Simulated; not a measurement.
# Gap series from Pt(111) / 4.0 Å vacuum / Pt(111), part 2 of 2

Wanted: the decay constant and apparent barrier from a series of gaps about Pt(111) / 4.0 Å vacuum / Pt(111).

unnamed code; plane-wave DFT, PBE, PAW files; density and current solved under bias between two reservoirs (Landauer), atoms on ideal sites.

So far. Step 2 (The sweep at 4.0 Å): I/V at 0.4 V is 0.2349 G0 per cell.

**3. Gap of 5.5 Å, plane to plane**

The electrodes are moved to 5.5 Å; the physical settings stay.

The cell differs from the one that the last finished run ended in (c 63.285 → 64.785 Å).

File input.yaml:

```yaml
crystal:
  lattice:
    - [2.7731313745, 0.0, 0.0]
    - [-1.3865656872, 2.4016022183, 0.0]
    - [0.0, 0.0, 64.7850457142]
  atoms:
    - { symbol: Pt, position: [0.0, 0.0, 0.1080496266] }
    - { symbol: Pt, position: [0.3333333333, 0.6666666667, 0.1429998572] }
    - { symbol: Pt, position: [0.6666666667, 0.3333333333, 0.1779500878] }
    - { symbol: Pt, position: [0.0, 0.0, 0.2129003184] }
    - { symbol: Pt, position: [0.3333333333, 0.6666666667, 0.2478505489] }
    - { symbol: Pt, position: [0.6666666667, 0.3333333333, 0.2828007795] }
    - { symbol: Pt, position: [0.0, 0.0, 0.3177510101] }
    - { symbol: Pt, position: [0.3333333333, 0.6666666667, 0.3527012407] }
    - { symbol: Pt, position: [0.6666666667, 0.3333333333, 0.3876514712] }
    - { symbol: Pt, position: [0.0, 0.0, 0.4226017018] }
    - { symbol: Pt, position: [0.3333333333, 0.6666666667, 0.4575519324] }
    - { symbol: Pt, position: [0.0, 0.0, 0.5424480676] }
    - { symbol: Pt, position: [0.3333333333, 0.6666666667, 0.5773982982] }
    - { symbol: Pt, position: [0.6666666667, 0.3333333333, 0.6123485288] }
    - { symbol: Pt, position: [0.0, 0.0, 0.6472987593] }
    - { symbol: Pt, position: [0.3333333333, 0.6666666667, 0.6822489899] }
    - { symbol: Pt, position: [0.6666666667, 0.3333333333, 0.7171992205] }
    - { symbol: Pt, position: [0.0, 0.0, 0.7521494511] }
    - { symbol: Pt, position: [0.3333333333, 0.6666666667, 0.7870996816] }
    - { symbol: Pt, position: [0.6666666667, 0.3333333333, 0.8220499122] }
    - { symbol: Pt, position: [0.0, 0.0, 0.8570001428] }
    - { symbol: Pt, position: [0.3333333333, 0.6666666667, 0.8919503734] }
kpoints:
  mp_grid: { grid: [8, 8, 1] }
hamiltonian:
  xc: pbe
scf:
  occupations: { method: fermi_dirac, width: 0.1 }
  max_iter: 80
output:
  current_voltage:
    leads: [[4, 5], [15, 16]]
    bias: [0.4, 0.8]
    kmesh: [18, 18]
    de: 0.036
    electrode_ends: [10, 11]
  write_potential: true
  write_density: true
  volumetric_format: npy
```

On the command line:

```
$ dft run input.yaml --threads 8 --pin off --max-ram 15360MiB --backend cpu --events-out ev --progress --plain --runs-dir out
```

Numbers of over 12 decimals in the logs are rounded to 6 here.

What it wrote:

```text
[...]
Crystal: 22 atoms, lattice volume = 431.466 Å³
Basis set: ecut = 420 eV, 8473 PW (Γ)
Bands: 238, of which v1, the nominal top of the filled ones, is band 198 counted from 1 (197 counted from 0)
Symmetry: 12 space group operations
[...]
k-points: 10 of 64
[...]
SCF iter   1: F=—  HF=-275504.270357 eV  |F-HF|=—  |Δ(HF+E_count)|=         —  Δρ=1.99e-2  dr2=7.50e1  ethr=1.77e-3  ⟨swp⟩=6.8  Hψ=8943  notcnv=0  defer=83
[...]
SCF iter  11: F=-275504.048253 eV  HF=-275504.048253 eV  |F-HF|=2.62e-8  |Δ(HF+E_count)|=   4.47e-8  Δρ=1.19e-6  dr2=2.95e-8  ethr=2.53e-11  ⟨swp⟩=12.3  Hψ=9112  notcnv=0
SCF 1 converged in 11 iterations: F = -275504.048253 eV  dr2 = 2.95e-8
[...]
bias +0 V, iteration  1: dr2 1.42e-1 eV, mean Fermi level 16.6501 eV
bias +0 V, iteration  2: dr2 4.27e-3 eV, mean Fermi level 16.6480 eV
bias +0 V, iteration  3: dr2 2.45e-3 eV, mean Fermi level 16.6513 eV
bias +0 V, iteration  4: dr2 3.01e-4 eV, mean Fermi level 16.6508 eV
bias +0 V, iteration  5: dr2 7.81e-5 eV, mean Fermi level 16.6516 eV
bias +0 V, iteration  6: dr2 8.86e-6 eV, mean Fermi level 16.6514 eV
bias +0 V, iteration  7: dr2 2.63e-6 eV, mean Fermi level 16.6516 eV
bias +0 V, iteration  8: dr2 4.20e-7 eV, mean Fermi level 16.6514 eV
bias +0 V, iteration  9: dr2 6.81e-8 eV, mean Fermi level 16.6514 eV
bias +0.4 V, iteration  1: dr2 1.48e3 eV, mean Fermi level 16.6659 eV
bias +0.4 V, iteration  2: dr2 3.10e2 eV, mean Fermi level 16.6554 eV
bias +0.4 V, iteration  3: dr2 3.61e-1 eV, mean Fermi level 16.6501 eV
bias +0.4 V, iteration  4: dr2 2.28e-1 eV, mean Fermi level 16.6527 eV
bias +0.4 V, iteration  5: dr2 9.69e-3 eV, mean Fermi level 16.6529 eV
bias +0.4 V, iteration  6: dr2 1.06e-3 eV, mean Fermi level 16.6528 eV
bias +0.4 V, iteration  7: dr2 1.51e-5 eV, mean Fermi level 16.6527 eV
bias +0.4 V, iteration  8: dr2 8.02e-6 eV, mean Fermi level 16.6525 eV
bias +0.4 V, iteration  9: dr2 3.92e-6 eV, mean Fermi level 16.6525 eV
bias +0.4 V, iteration 10: dr2 5.24e-7 eV, mean Fermi level 16.6525 eV
bias +0.4 V, iteration 11: dr2 2.69e-8 eV, mean Fermi level 16.6525 eV
bias +0.8 V, iteration  1: dr2 5.93e-4 eV, mean Fermi level 16.6536 eV
bias +0.8 V, iteration  2: dr2 5.28e-4 eV, mean Fermi level 16.6531 eV
bias +0.8 V, iteration  3: dr2 9.59e-5 eV, mean Fermi level 16.6531 eV
bias +0.8 V, iteration  4: dr2 4.26e-5 eV, mean Fermi level 16.6530 eV
bias +0.8 V, iteration  5: dr2 3.99e-6 eV, mean Fermi level 16.6530 eV
bias +0.8 V, iteration  6: dr2 1.02e-6 eV, mean Fermi level 16.6530 eV
bias +0.8 V, iteration  7: dr2 1.01e-7 eV, mean Fermi level 16.6530 eV
bias +0.8 V, iteration  8: dr2 2.13e-8 eV, mean Fermi level 16.6530 eV
transmission: 145 of 1443 steps passed
transmission: 289 of 1443 steps passed
[...]
transmission: 1443 of 1443 steps passed
[...]
SCF converged after 11 iterations
Free energy (F): -275504.048253 eV
[...]
Internal energy: -275502.738132 eV  (E = F + TS)
E sigma→0 (E₀):  -275503.393192 eV
Entropy (-TS):   -1.310120 eV (-59.551 meV/atom)
Fermi energy:    16.645926 eV
[...]
--- Band table (eV; the first three rows and the last of 10) ---
  k-point 0: bands = [... 194 lower, 15.4243, 15.4243, 15.5306, 15.5722, 15.7344, 15.7344, 15.7344, 15.7344, ... 36 higher]
  k-point 1: bands = [... 194 lower, 15.3072, 15.3510, 15.4877, 15.4878, 15.6304, 15.6685, 15.7700, 15.7701, ... 36 higher]
  k-point 2: bands = [... 194 lower, 15.6786, 15.6940, 15.6940, 15.7024, 15.8566, 15.8567, 16.1400, 16.1401, ... 36 higher]
  k-point 9: bands = [... 194 lower, 16.6823, 16.6823, 16.7008, 16.7010, 20.5722, 20.5723, 20.5752, 20.5754, ... 36 higher]
--- Current–voltage curve ---
[...]
electrodes : end at 29.64 and 35.14 Å
  density    : 251 bands, filled at a thermal energy of 1.000e-1 eV; current at 300 K
[...]
+0.4     3.5559e-7           3.0830e-7            3.5505e-7      7.4899e-10     +0.398           5.08e-3           26.7   11
[...]
At 0 V the conductance is 8.5384e-7 S, 1.2821e13 S/m².
```

The job ended after 5.1 min (8 threads of Arm Neoverse V1, shared host; peak memory 5.3 GiB).

Numbers from this step:

```yaml
free_energy: -275504.0483 eV
energy_at_zero_smearing: -275503.3932 eV
fermi_energy: 16.65 eV
conductance_at_0_v: 1.28e13 S/m²
conductance_at_0_v_per_cell: 0.01102 G₀
current_at_0p4_v: 3.56e-7 A
voltage_drop_at_0p4_v: 0.3982 V
current_at_0p8_v: 8.59e-7 A
voltage_drop_at_0p8_v: 0.7966 V
i_v_at_the_lowest_positive_bias_per_cell: 0.01147 G₀
```

Cell area 6.660 Å². The current through one cell, I by bias:

```
bias (V)  current through one cell, I (μA)
   0.000                                 0
   0.400                             0.356
   0.800                             0.859
```

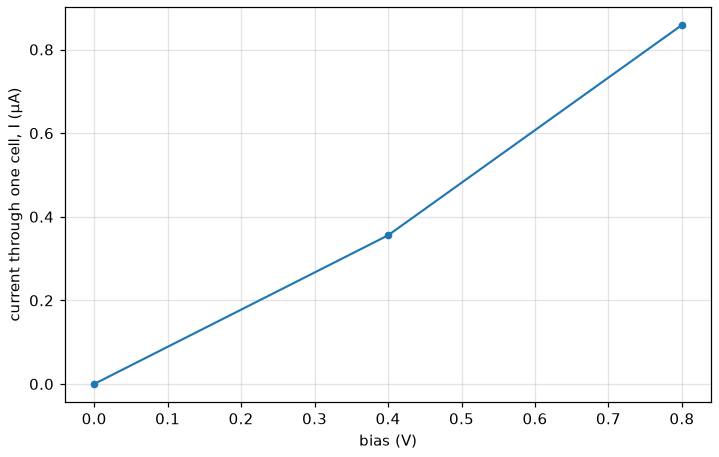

Current through one cell, I, plotted against bias.

Curves for up to five of the biases; the window between the two Fermi levels is ±V/2. The transmission per spin, zone mean by energy, zero at the mean Fermi level; read off at these points:

```csv
energy (eV),0 V,0.4 V,0.8 V
-0.684,-,-,0.0155
-0.612,-,-,0.0149
-0.540,-,-,0.0141
-0.432,-,0.0190,0.0183
-0.360,-,0.0171,0.0185
-0.288,0.0147,0.0147,0.0211
-0.216,0.0141,0.0136,0.0146
-0.144,0.0145,0.0122,0.0134
-0.108,0.0126,0.0123,0.0135
-0.036,0.0121,0.0113,0.0126
0.000,0.0101,0.0113,0.0120
0.036,0.0103,0.0116,0.0121
0.108,0.0113,0.0107,0.0122
0.216,0.0100,0.0103,0.0126
0.288,0.0102,0.0107,0.0120
0.360,-,0.0110,0.0124
0.432,-,0.0115,0.0118
0.540,-,-,0.00991
0.612,-,-,0.0102
0.684,-,-,0.0104
```

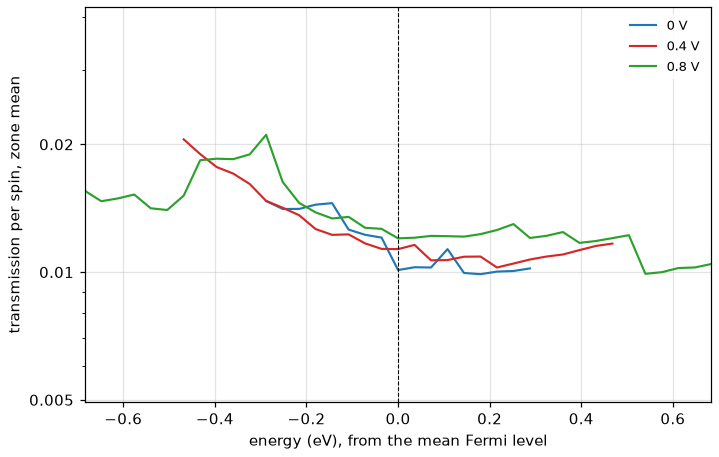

Transmission per spin, zone mean, plotted against energy.

The open channels of the leads at 0 V, zone mean by energy, zero at the Fermi level:

```csv
energy (eV),channels left,channels right
-0.288,1.84,1.84
-0.252,1.97,1.97
-0.216,2.06,2.06
-0.180,2.08,2.08
-0.144,2.04,2.04
-0.108,1.93,1.93
-0.072,1.90,1.90
-0.036,1.91,1.91
0.000,1.84,1.84
0.036,1.79,1.79
0.072,1.72,1.72
0.108,1.60,1.60
0.144,1.44,1.44
0.180,1.23,1.23
0.216,1.16,1.16
0.252,1.21,1.21
0.288,1.05,1.05
```

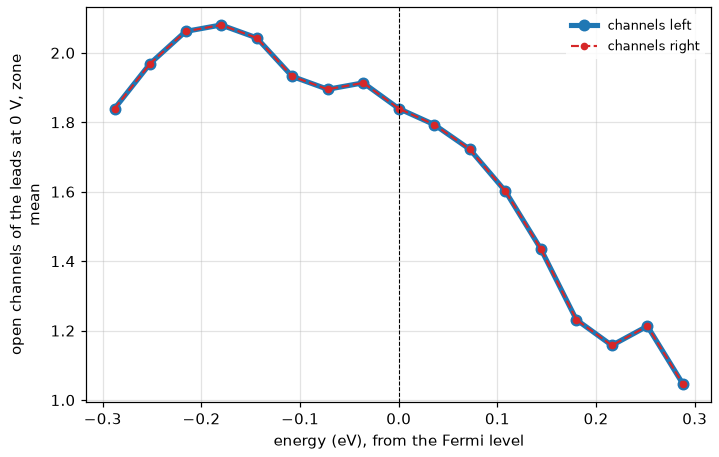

Open channels of the leads at 0 V, zone mean, plotted against energy.

Table of Hartree potential energy less that at 0 V, planar mean by z:

```
z (Å)  0.4 V (eV)  0.8 V (eV)
    0    -0.00115    -0.00203
    5       0.181       0.361
   10       0.201       0.401
   15       0.201       0.400
   20       0.200       0.399
   25       0.201       0.402
   30       0.198       0.398
   35      -0.198      -0.398
   40      -0.199      -0.398
   45      -0.198      -0.397
   50      -0.198      -0.397
   55      -0.199      -0.398
   60      -0.176      -0.350
```

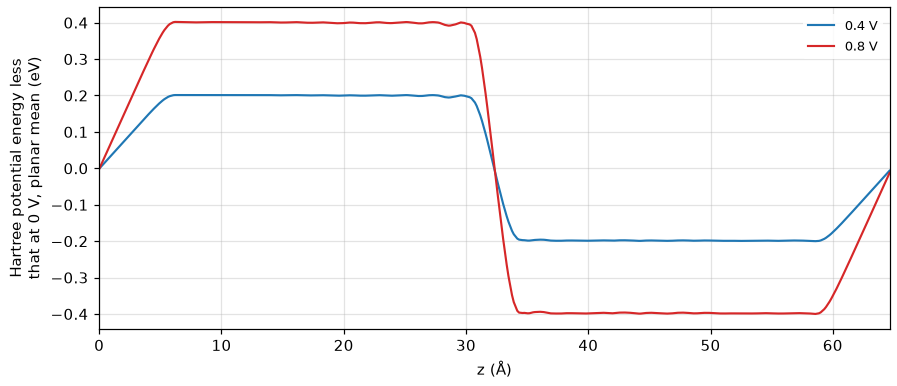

Hartree potential energy less that at 0 V, planar mean, plotted against z.

I/V at 0.4 V is 0.01147 G0 per cell, against 0.2349 at 4 Å.

By hand for the two widest gaps: β = ln(0.235/0.0115) / (5.5 − 4) Å = 2.01 Å⁻¹, and ħ²β²/8m = 0.9525 eV Å² × β² = 3.86 eV.

**4. Differences of the sweep at 4.0 Å**

This step: plane-wave DFT, PBE, PAW files; density and current solved under bias between two reservoirs (Landauer), differences of the sweep.

Table of dI/dV by differences by bias:

| bias (V) | dI/dV by differences (G0 a cell) |
| --- | --- |
| 0.200 | 0.235 |
| 0.600 | 0.216 |

**5. Differences of the sweep at 5.5 Å**

Table of dI/dV by differences by bias:

```
bias (V)  dI/dV by differences (G0 a cell)
   0.200                            0.0115
   0.600                            0.0162
```

**6. The decay with the gap**

This step: plane-wave DFT, PBE, PAW files; density and current solved under bias between two reservoirs (Landauer), atoms on ideal sites; fit of ln against the gap.

Table of conductance at 0 V by gap:

```csv
gap (Å),conductance at 0 V (S/m²)
4.000,3.0e14
5.500,1.3e13
```

The current at 0.8 V by gap:

```csv
gap (Å),current at 0.8 V (μA)
4.000,14.0
5.500,0.859
```

**7. Summary of results**

| Item | Value |
| --- | --- |
| I/V at 0.4 V, gap 4 Å | 0.2349 G0 per cell |
| I/V at 0.4 V, gap 5.5 Å | 0.01147 G0 per cell |
| decay constant β between the two widest gaps | 2.01 Å⁻¹ |
| apparent barrier ħ²β²/8m from the widest gaps | 3.86 eV |

**Reading.** Between the two widest gaps the current (at 0.4 V) falls by a factor of 7.5 per ångström (β = 2.0 Å⁻¹), an apparent barrier of 3.9 eV. The gaps are counted from plane to plane of nuclei. An apparent barrier under the work function is expected while the two surface potentials overlap. At 0.8 V the share of the bias that falls between the cuts in the two leads rises from 94 % at 4 Å to 99.6 % at 5.5 Å. On every other k-point the current at 5.5 Å differs by up to 26 % (at 0.8 V), so the mesh isn't converged. Spin-orbit coupling is left out, which matters for Pt.

[Logs are printed without paths, hosts, clocks, repeated set-up lines and the standing remarks that a program may print on its own settings, such as how far it seeks lower states.]

[Hosts, paths, dates, database ids (printed as entryN), source tags and the programs' standing remarks are cut or masked in the printed files.]
